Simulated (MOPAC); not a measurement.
Frequency calculation, with input and output: CH$_{5}$InO$_{2}$ (part 1 of 2)

The run: frequency calculation of CH$_{5}$InO$_{2}$, SMILES [CH3][In]([OH])[OH]. Method and program: PM6-D3, closed shell, dispersion D3 (MOPAC 23.2.5).

The geometry was optimised with PM6-D3.

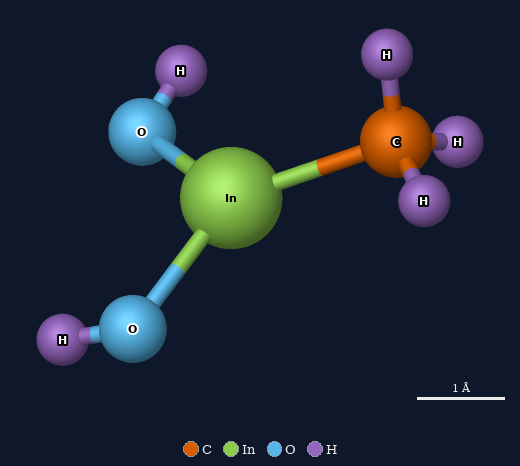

The input geometry (ball-and-stick view, seen at a tilt). Sticks mark near contacts.

## Input file (run.mop)
```
PM6-D3 THERMO(298,398,100) FORCE AUX(PRECISION=9) THREADS=1

[CH3][In]([OH])[OH]
C -0.095218 1 0.939238 1 -1.361881 1
In 0.141298 1 -0.339126 1 0.326304 1
O 1.500151 1 -1.858073 1 0.504065 1
O -0.945059 1 -0.276666 1 2.062970 1
H -1.134481 1 0.927354 1 -1.671389 1
H 0.203822 1 1.944293 1 -1.083725 1
H 0.539601 1 0.569279 1 -2.162378 1
H 1.432289 1 -2.300995 1 1.338648 1
H -1.601842 1 0.395165 1 2.072208 1
```

Run on 1 thread of Intel Xeon (Granite Rapids), 128 GiB of memory available, shared host.

Run as:
```bash
mopac run.mop
```

## What the program printed
```
MOPAC v23.2.5
PM6-D3 CALCULATION RESULTS

 *  PM6-D3     - CORRECT DISPERSION USING D3 METHOD
 *  FORCE      - FORCE CALCULATION SPECIFIED
 *  THREADS=1  - MULTI-THREADING NOT USED
 *  AUX        - OUTPUT AUXILIARY INFORMATION
 *  THERMO     - THERMODYNAMIC QUANTITIES TO BE CALCULATED
PM6-D3 THERMO(298,398,100) FORCE AUX(PRECISION=9) THREADS=1

 [CH3][In]([OH])[OH]
   ATOM   CHEMICAL          X               Y               Z
  NUMBER   SYMBOL      (ANGSTROMS)     (ANGSTROMS)     (ANGSTROMS)

     1       C         -0.09521800  *   0.93923800  *  -1.36188100  *
     2      In          0.14129800  *  -0.33912600  *   0.32630400  *
     3       O          1.50015100  *  -1.85807300  *   0.50406500  *
     4       O         -0.94505900  *  -0.27666600  *   2.06297000  *
     5       H         -1.13448100  *   0.92735400  *  -1.67138900  *
     6       H          0.20382200  *   1.94429300  *  -1.08372500  *
     7       H          0.53960100  *   0.56927900  *  -2.16237800  *
     8       H          1.43228900  *  -2.30099500  *   1.33864800  *
     9       H         -1.60184200  *   0.39516500  *   2.07220800  *

          CARTESIAN COORDINATES

    NO.       ATOM           X           Y           Z

     1         C         -0.0952      0.9392     -1.3619
     2        In          0.1413     -0.3391      0.3263
     3         O          1.5002     -1.8581      0.5041
     4         O         -0.9451     -0.2767      2.0630
     5         H         -1.1345      0.9274     -1.6714
     6         H          0.2038      1.9443     -1.0837
     7         H          0.5396      0.5693     -2.1624
     8         H          1.4323     -2.3010      1.3386
     9         H         -1.6018      0.3952      2.0722

           Empirical Formula: C H5 O2 In  =     9 atoms

      MOLECULAR POINT GROUP   :   C1

      RHF CALCULATION, NO. OF DOUBLY OCCUPIED LEVELS = 12

          HEAT OF FORMATION =     -79.601946 KCALS/MOLE

          CARTESIAN COORDINATE DERIVATIVES

   NUMBER  ATOM         X            Y            Z

     1       C      0.000367     0.001840    -0.016030
     2      In      0.004396     0.014112     0.035667
     3       O      0.013374    -0.011459    -0.000515
     4       O     -0.020875    -0.001779     0.009118
     5       H      0.006542     0.000036     0.001888
     6       H      0.001347     0.000551     0.013029
     7       H     -0.008026    -0.008833    -0.011406
     8       H     -0.004377     0.010723    -0.010982
     9       H      0.007253    -0.005191    -0.020769

 DIPOLE           X         Y         Z       TOTAL
 POINT-CHG.    -4.316    -1.354    -0.002     4.523
 HYBRID         1.126    -0.303     0.003     1.166
 SUM           -3.190    -1.658     0.000     3.595

          GRADIENT NORM =   0.06197

          MOLECULAR WEIGHT =  163.87

          ROTATIONAL CONSTANTS IN CM(-1)

          A =    0.17097518   B =    0.13348415   C =    0.07604097

           PRINCIPAL MOMENTS OF INERTIA IN UNITS OF 10**(-40)*GRAM-CM**2

          A =      163.7241   B =      209.7084   C =      368.1273

          ORIENTATION OF MOLECULE IN FORCE CALCULATION

    NO.       ATOM         X         Y         Z

     1          C      -2.1829    0.0057    0.0002
     2         In      -0.0521    0.0057    0.0002
     3          O       1.1509    1.6604    0.0002
     4          O       1.1658   -1.6426   -0.0013
     5          H      -2.5363   -0.6131   -0.8172
     6          H      -2.5323   -0.3874    0.9490
     7          H      -2.5247    1.0291   -0.1282
     8          H       2.0703    1.4325   -0.0016
     9          H       0.6971   -2.4570   -0.0040

    FIRST DERIVATIVES WILL BE USED IN THE CALCULATION OF SECOND DERIVATIVES

          ESTIMATED TIME TO COMPLETE CALCULATION =        0.21 SECONDS

    FOR POINT-GROUP C1   THERE ARE   1 UNIQUE SYMMETRY FUNCTIONS.

 STEP:   1 TIME =     0.00 SECS, INTEGRAL =      0.00 TIME LEFT: 172799.99
 STEP:   2 TIME =     0.00 SECS, INTEGRAL =      0.00 TIME LEFT: 172799.99
 STEP:   3 TIME =     0.00 SECS, INTEGRAL =      0.01 TIME LEFT: 172799.99
 STEP:   4 TIME =     0.00 SECS, INTEGRAL =      0.01 TIME LEFT: 172799.99
 STEP:   5 TIME =     0.00 SECS, INTEGRAL =      0.01 TIME LEFT: 172799.98
 STEP:   6 TIME =     0.00 SECS, INTEGRAL =      0.01 TIME LEFT: 172799.98
 STEP:   7 TIME =     0.00 SECS, INTEGRAL =      0.02 TIME LEFT: 172799.98
 STEP:   8 TIME =     0.00 SECS, INTEGRAL =      0.02 TIME LEFT: 172799.98
 STEP:   9 TIME =     0.00 SECS, INTEGRAL =      0.02 TIME LEFT: 172799.98
 STEP:  10 TIME =     0.00 SECS, INTEGRAL =      0.02 TIME LEFT: 172799.98
 STEP:  11 TIME =     0.00 SECS, INTEGRAL =      0.02 TIME LEFT: 172799.97
 STEP:  12 TIME =     0.00 SECS, INTEGRAL =      0.02 TIME LEFT: 172799.97
 STEP:  13 TIME =     0.00 SECS, INTEGRAL =      0.03 TIME LEFT: 172799.97
 STEP:  14 TIME =     0.00 SECS, INTEGRAL =      0.03 TIME LEFT: 172799.97
 STEP:  15 TIME =     0.00 SECS, INTEGRAL =      0.03 TIME LEFT: 172799.96
 STEP:  16 TIME =     0.00 SECS, INTEGRAL =      0.03 TIME LEFT: 172799.96
 STEP:  17 TIME =     0.00 SECS, INTEGRAL =      0.04 TIME LEFT: 172799.96
 STEP:  18 TIME =     0.00 SECS, INTEGRAL =      0.04 TIME LEFT: 172799.96
 STEP:  19 TIME =     0.00 SECS, INTEGRAL =      0.04 TIME LEFT: 172799.96
 STEP:  20 TIME =     0.00 SECS, INTEGRAL =      0.04 TIME LEFT: 172799.96
 STEP:  21 TIME =     0.00 SECS, INTEGRAL =      0.04 TIME LEFT: 172799.95
 STEP:  22 TIME =     0.00 SECS, INTEGRAL =      0.04 TIME LEFT: 172799.95
 STEP:  23 TIME =     0.00 SECS, INTEGRAL =      0.05 TIME LEFT: 172799.95
 STEP:  24 TIME =     0.00 SECS, INTEGRAL =      0.05 TIME LEFT: 172799.95
 STEP:  25 TIME =     0.00 SECS, INTEGRAL =      0.05 TIME LEFT: 172799.95
 STEP:  26 TIME =     0.00 SECS, INTEGRAL =      0.05 TIME LEFT: 172799.95
 STEP:  27 TIME =     0.00 SECS, INTEGRAL =      0.05 TIME LEFT: 172799.94

(To convert to Hartree/Bohr^2, multiply by (10^(-21) x N x a0^2)/(4.184 x 627.51) =  0.0642)

           FORCE MATRIX IN MILLIDYNES/ANGSTROM

                  C  1      In  2       O  3       O  4       H  5       H  6
 ------------------------------------------------------------------------------
     C    1   9.482814
    In    2   2.206575   9.126071
     O    3   0.130872   3.999853   5.846483
     O    4   0.104285   3.933530   0.139195   5.819603
     H    5   3.648766   0.415424   0.028132   0.024909   4.231516
     H    6   3.645168   0.417342   0.026646   0.024821   0.449026   4.228615
     H    7   3.640440   0.422409   0.023559   0.016849   0.445494   0.446237
     H    8   0.035310   0.600311   3.189037   0.058677   0.009185   0.008095
     H    9   0.029246   0.567087   0.033773   3.166398   0.011271   0.009995

                  H  7       H  8       H  9
 ------------------------------------------
     H    7   4.220872
     H    8   0.007085   3.491231
     H    9   0.008515   0.020352   3.454298

          HEAT OF FORMATION =     -79.601946 KCALS/MOLE

          ZERO POINT ENERGY      33.395 KCAL/MOL

           NORMAL COORDINATE ANALYSIS (Total motion = 1 Angstrom)

   Root No.       1         2         3         4         5         6         7         8

                 1 A       2 A       3 A       4 A       5 A       6 A       7 A       8 A

                  49.6     126.2     135.6     138.5     242.7     319.4     606.4     697.1

           1    0.0001    0.0022   -0.0356    0.0002    0.0000    0.0001    0.2155   -0.1025
           2   -0.0013    0.1287    0.0205    0.0006    0.0006   -0.0006   -0.0003   -0.0079
           3    0.0013    0.0006   -0.0011   -0.0960   -0.0103    0.0020   -0.0006    0.0005
           4    0.0000    0.0021   -0.0317    0.0002   -0.0001    0.0001   -0.0167    0.0433
           5    0.0003   -0.0244   -0.0029   -0.0001   -0.0001    0.0001   -0.0004   -0.0280
           6   -0.0004   -0.0002    0.0005    0.0383    0.0014    0.0046    0.0000   -0.0001
           7    0.0006   -0.0732    0.1112   -0.0012   -0.0001   -0.0000   -0.0356   -0.0304
           8   -0.0001    0.0287   -0.1060    0.0009   -0.0001   -0.0000   -0.0501   -0.0475
           9   -0.0162   -0.0002   -0.0016   -0.0823    0.0177   -0.0622   -0.0000    0.0000
          10   -0.0009    0.0546    0.1284   -0.0006    0.0005   -0.0006   -0.0403   -0.1953
          11   -0.0005    0.0137    0.1166   -0.0007    0.0004   -0.0002    0.0537    0.2405
          12    0.0176    0.0009   -0.0008   -0.0791   -0.0575   -0.0279    0.0000    0.0002
          13    0.0042   -0.0549   -0.0403    0.0706    0.0154    0.0064    0.1820   -0.1111
          14    0.2450    0.1681    0.0270    0.0043    0.0040   -0.0004    0.0010    0.0137
          15   -0.1877   -0.0035   -0.0043   -0.1305   -0.0208   -0.0015    0.0028   -0.0024
          16   -0.0024   -0.0335   -0.0396   -0.0821   -0.0173   -0.0069    0.1871   -0.1043
          17   -0.2895    0.1571    0.0221   -0.0033   -0.0027   -0.0010    0.0010    0.0132
          18   -0.1195   -0.0014   -0.0017   -0.1293   -0.0192   -0.0014   -0.0011    0.0003
          19   -0.0014    0.0976   -0.0186    0.0119    0.0024    0.0007    0.1847   -0.0245
          20    0.0364    0.1628    0.0267    0.0013    0.0011   -0.0008   -0.0014    0.0131
          21    0.3062    0.0072    0.0010   -0.1230   -0.0134   -0.0020    0.0013   -0.0009
          22    0.0005   -0.0619    0.0881   -0.0012   -0.0003    0.0015   -0.0353   -0.0173
          23   -0.0005    0.0845   -0.2101    0.0017   -0.0000    0.0004   -0.0368    0.0637
          24   -0.0126    0.0033    0.0003   -0.1564   -0.0991    0.7938   -0.0003   -0.0008
          25   -0.0016    0.0796    0.2388   -0.0015   -0.0009    0.0003    0.0169    0.1250
          26   -0.0001   -0.0022    0.0579   -0.0001   -0.0015   -0.0008    0.0299    0.1128
          27    0.0209   -0.0011   -0.0035   -0.1228    0.7481    0.0934   -0.0003    0.0005

   Root No.       9        10        11        12        13        14        15        16

                 9 A      10 A      11 A      12 A      13 A      14 A      15 A      16 A

                 706.0     788.0     798.8     918.5     954.4    1231.0    1249.4    1252.4

           1    0.0601   -0.0011   -0.0008   -0.0014    0.0045   -0.0616   -0.0020   -0.0026
           2   -0.0169    0.0022   -0.0569   -0.0060   -0.0080    0.0009   -0.0466   -0.0009
           3   -0.0003   -0.0628   -0.0019   -0.0002   -0.0001    0.0018    0.0009   -0.0461
           4   -0.0273    0.0001    0.0008   -0.0002   -0.0085   -0.0009   -0.0000   -0.0000
           5   -0.0424   -0.0002    0.0056    0.0092   -0.0019    0.0000    0.0000    0.0000
           6    0.0000    0.0046    0.0001    0.0000    0.0000   -0.0000    0.0000   -0.0001
           7    0.1760    0.0002   -0.0062   -0.0076    0.0432   -0.0007   -0.0000    0.0000
           8    0.2628    0.0003   -0.0095   -0.0014   -0.0308    0.0010   -0.0002    0.0000
           9   -0.0000   -0.0031   -0.0001    0.0001   -0.0000    0.0000   -0.0000   -0.0002
          10   -0.0478   -0.0002    0.0050   -0.0374    0.0019    0.0003   -0.0002    0.0000
          11    0.0530    0.0003   -0.0048   -0.0384   -0.0019   -0.0001   -0.0004    0.0000
          12    0.0000   -0.0036   -0.0001   -0.0001   -0.0000    0.0000    0.0000   -0.0000
          13   -0.0342   -0.3433   -0.2518   -0.0205   -0.0074    0.2763    0.0937    0.1218
          14    0.0350    0.0017    0.0981    0.0044    0.0031   -0.0637    0.2600   -0.2422
          15    0.0006    0.1054    0.0037    0.0017   -0.0033   -0.0834   -0.2530    0.1091
          16   -0.0029    0.4140   -0.1428   -0.0100    0.0021    0.2848    0.0691   -0.1157
          17    0.0346   -0.0098    0.0950    0.0035    0.0035   -0.0576    0.3634    0.1862
          18   -0.0001    0.1058    0.0017   -0.0004    0.0042    0.0931    0.1853    0.0145
          19    0.1747   -0.0700    0.3849    0.0506    0.0551    0.2908   -0.1354    0.0269
          20    0.0312   -0.0029    0.0912    0.0124    0.0115    0.1044   -0.0593    0.0663
          21    0.0012    0.1072    0.0038   -0.0003   -0.0008   -0.0307    0.0561    0.4341
          22    0.1368    0.0002   -0.0076   -0.0049    0.1264   -0.0022    0.0001   -0.0000
          23   -0.0728    0.0008   -0.0321   -0.0233    0.8183   -0.0147    0.0005   -0.0004
          24    0.0004   -0.0010   -0.0001   -0.0015   -0.0006    0.0000    0.0000    0.0006
          25    0.0831    0.0011   -0.0455    0.7382    0.0253   -0.0090    0.0047   -0.0007
          26   -0.0061   -0.0003    0.0172   -0.3470   -0.0107    0.0044   -0.0033    0.0004
          27    0.0004    0.0097    0.0007    0.0007    0.0000   -0.0002   -0.0005    0.0004

   Root No.      17        18        19        20        21

                17 A      18 A      19 A      20 A      21 A

                2463.0    2477.8    2706.9    2710.4    2788.0

           1    0.0004   -0.0003    0.0001   -0.0000    0.0217
           2    0.0006    0.0000   -0.0504   -0.0160    0.0007
           3    0.0000    0.0000    0.0154   -0.0523    0.0000
           4   -0.0005   -0.0002    0.0000    0.0000    0.0003
           5   -0.0003    0.0002   -0.0001   -0.0000    0.0000
           6   -0.0000    0.0000    0.0000   -0.0001   -0.0000
           7   -0.0151   -0.0396    0.0000   -0.0000   -0.0004
           8    0.0016    0.0030   -0.0000   -0.0000   -0.0000
           9    0.0000    0.0001    0.0000   -0.0000    0.0000
          10   -0.0137    0.0053   -0.0001   -0.0000   -0.0000
          11   -0.0374    0.0148   -0.0001   -0.0000    0.0004
          12   -0.0001    0.0000    0.0000   -0.0001   -0.0000
          13   -0.0010    0.0019    0.0550    0.1604   -0.1004
          14   -0.0020    0.0025    0.0716    0.2716   -0.1882
          15   -0.0038    0.0039    0.1345    0.3430   -0.2495
          16   -0.0011    0.0018    0.1025   -0.1319   -0.0983
          17   -0.0007    0.0014    0.0902   -0.1552   -0.1182
          18    0.0036   -0.0043   -0.2691    0.3295    0.2867
          19   -0.0024    0.0009   -0.1607   -0.0290   -0.0922
          20    0.0015   -0.0036    0.4510    0.0781    0.2973
          21   -0.0001    0.0004   -0.0523   -0.0361   -0.0373
          22    0.2567    0.6699   -0.0000    0.0001    0.0036
          23   -0.0270   -0.0684   -0.0000   -0.0000   -0.0011
          24   -0.0005   -0.0011   -0.0000    0.0001   -0.0000
          25    0.2515   -0.0993    0.0009    0.0004   -0.0023
          26    0.6260   -0.2371    0.0013    0.0005   -0.0058
          27    0.0019   -0.0007   -0.0001    0.0005   -0.0000

           MASS-WEIGHTED COORDINATE ANALYSIS (NORMAL COORDINATES)

   Root No.       1         2         3         4         5         6         7         8

                 1 A       2 A       3 A       4 A       5 A       6 A       7 A       8 A

                  49.6     126.2     135.6     138.5     242.7     319.4     606.4     697.1

           1    0.0006    0.0106   -0.1168    0.0011    0.0001    0.0004    0.8202   -0.2466
           2   -0.0084    0.6136    0.0672    0.0027    0.0025   -0.0024   -0.0010   -0.0190
           3    0.0080    0.0029   -0.0037   -0.4335   -0.0449    0.0083   -0.0021    0.0012
           4    0.0009    0.0312   -0.3215    0.0035   -0.0008    0.0007   -0.1962    0.3222
           5    0.0057   -0.3594   -0.0299   -0.0018   -0.0015    0.0015   -0.0049   -0.2079
           6   -0.0078   -0.0030    0.0053    0.5353    0.0188    0.0580    0.0004   -0.0004
           7    0.0042   -0.4023    0.4213   -0.0063   -0.0005   -0.0001   -0.1563   -0.0842
           8   -0.0005    0.1580   -0.4017    0.0049   -0.0005   -0.0001   -0.2202   -0.1320
           9   -0.1181   -0.0009   -0.0059   -0.4288    0.0890   -0.2929   -0.0001    0.0001
          10   -0.0068    0.3002    0.4865   -0.0031    0.0027   -0.0028   -0.1769   -0.5420
          11   -0.0034    0.0756    0.4420   -0.0037    0.0020   -0.0011    0.2358    0.6677
          12    0.1287    0.0048   -0.0030   -0.4122   -0.2888   -0.1315    0.0001    0.0006
          13    0.0077   -0.0757   -0.0384    0.0924    0.0194    0.0076    0.2006   -0.0774
          14    0.4487    0.2320    0.0257    0.0056    0.0050   -0.0004    0.0011    0.0095
          15   -0.3436   -0.0048   -0.0041   -0.1707   -0.0262   -0.0018    0.0031   -0.0017
          16   -0.0045   -0.0462   -0.0376   -0.1075   -0.0218   -0.0081    0.2063   -0.0726
          17   -0.5301    0.2168    0.0211   -0.0043   -0.0034   -0.0012    0.0012    0.0092
          18   -0.2189   -0.0019   -0.0016   -0.1691   -0.0242   -0.0016   -0.0012    0.0002
          19   -0.0025    0.1347   -0.0177    0.0156    0.0030    0.0009    0.2037   -0.0171
          20    0.0667    0.2248    0.0254    0.0017    0.0014   -0.0009   -0.0015    0.0092
          21    0.5607    0.0100    0.0009   -0.1609   -0.0169   -0.0023    0.0014   -0.0006
          22    0.0009   -0.0855    0.0838   -0.0015   -0.0004    0.0018   -0.0389   -0.0121
          23   -0.0009    0.1167   -0.1999    0.0023   -0.0001    0.0005   -0.0406    0.0444
          24   -0.0231    0.0046    0.0003   -0.2046   -0.1248    0.9387   -0.0004   -0.0005
          25   -0.0030    0.1098    0.2271   -0.0020   -0.0011    0.0004    0.0187    0.0871
          26   -0.0003   -0.0031    0.0551   -0.0002   -0.0019   -0.0010    0.0330    0.0786
          27    0.0383   -0.0016   -0.0033   -0.1607    0.9425    0.1105   -0.0004    0.0004

   Root No.       9        10        11        12        13        14        15        16

                 9 A      10 A      11 A      12 A      13 A      14 A      15 A      16 A

                 706.0     788.0     798.8     918.5     954.4    1231.0    1249.4    1252.4
```

The MOPAC run behind this (9 atoms in its input) needed 0.08 s (wall time) on one thread of Intel Xeon 6975P-C (Granite Rapids). The machine was shared with other jobs.
